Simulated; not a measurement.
Input

```
crystal:
  periodic: [false, false, false]
  atoms:
    - {symbol: O, position_ang: [0.338512, 1.554730, -0.428564]}
    - {symbol: C, position_ang: [-0.474762, 0.481059, -0.135483]}
    - {symbol: Si, position_ang: [0.581901, -0.989971, 0.443696]}
    - {symbol: Cl, position_ang: [-1.404950, -0.083429, -1.601611]}
    - {symbol: H, position_ang: [-0.202273, 2.319660, -0.653474]}
    - {symbol: H, position_ang: [-1.264591, 0.733290, 0.578483]}
    - {symbol: H, position_ang: [1.509723, -1.363903, -0.648264]}
    - {symbol: H, position_ang: [-0.335005, -2.108351, 0.770447]}
    - {symbol: H, position_ang: [1.339946, -0.589487, 1.657569]}
basis:
  gaussian: {orbitals: def2-TZVPP}
hamiltonian: {xc: pbe0, dispersion: d4}
output: {orbitals: {seedname: orbitals}}
```

Launched as:

```sh
dft run in.yaml --threads 2 --pin off --events-out ev --progress --plain --max-ram 4352MiB
```

Geometry: PBE0-D4/def2-TZVP.

Theory: RKS PBE0-D4/def2-TZVPP.

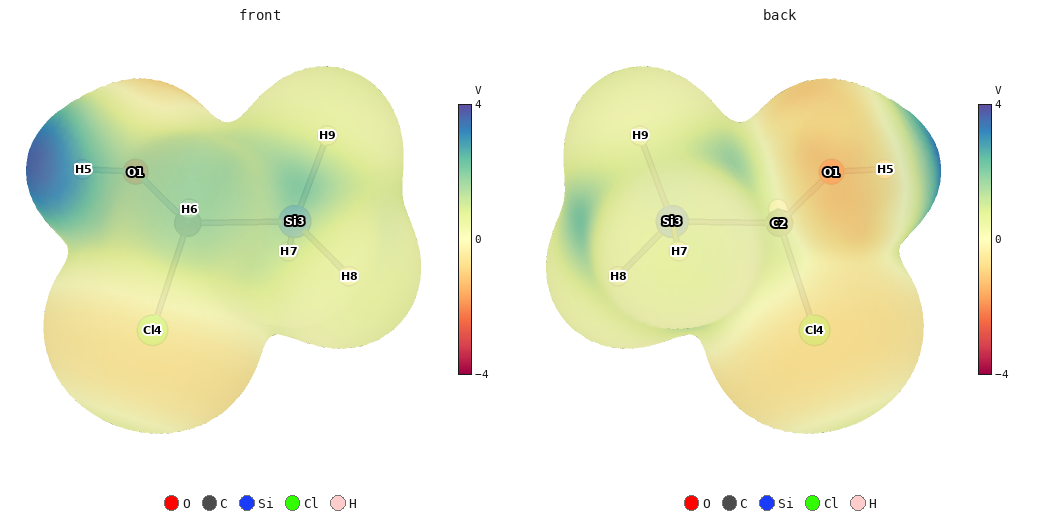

CH5ClOSi (SMILES OC([SiH3])Cl). The electrostatic potential painted on the density surface at 0.004 e/bohr³, seen from the front and from behind; the colour scale runs from red (negative) to blue (positive).

**Where is the surface potential most negative and most positive?**

The most negative region (about −1.2 V) lies over O1, the most positive (about +3.6 V) over H5. Cl4 shows a σ-hole: about +0.4 V at the tip opposite its bond, against about −0.5 V on its flanks. O1 is a likely acceptor of a hydrogen bond.

The PBE0-D4/def2-TZVPP single point behind this (9 atoms in its input) took 3.7 s of wall time on 2 threads of Arm Neoverse V2. The host was shared, and the program was a development build.
